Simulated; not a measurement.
# Work function of 1T-NbS₂ under 1T-PbCl₂

1T-NbS₂ under 1T-PbCl₂ between vacuum on both sides (r²SCAN-D4, 18 × 18 k-points in the plane). The curve is the electrostatic potential energy of an electron, averaged over planes parallel to the surface; zero is the Fermi level.

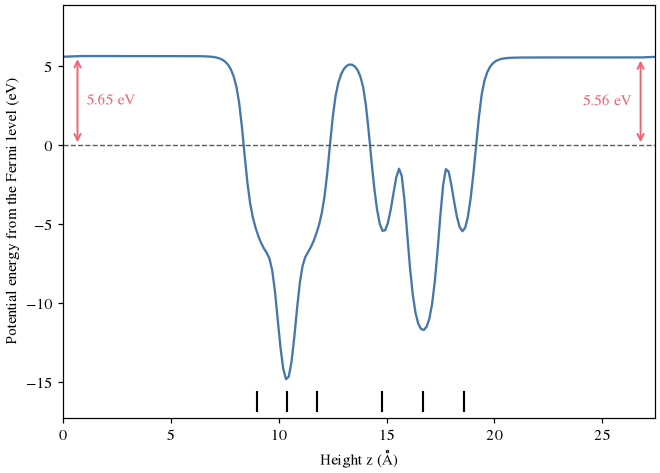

Away from the layers the potential is flat, and its height above the Fermi level is the work function: 5.56 eV on the upper face and 5.65 eV on the lower one. The difference of 0.09 eV is the step that the slab's dipole makes between its two sides. The ticks at the foot mark the six atomic layers, 9.6 Å from the first to the last. Near the atoms the curve depends on how their cores are smoothed; only its flat parts count here. Both sheets share one cell in the plane, so at least one of them is strained.

Values given without a source come from calculations.

The run (SCF, bands and DOS, r2SCAN-D4, spin-polarised, NbPbS2Cl2, 6 atoms, k-mesh 18×18×1, cutoff 500 eV) took 1.9 min on 4 threads of Arm Neoverse V1, shared host.
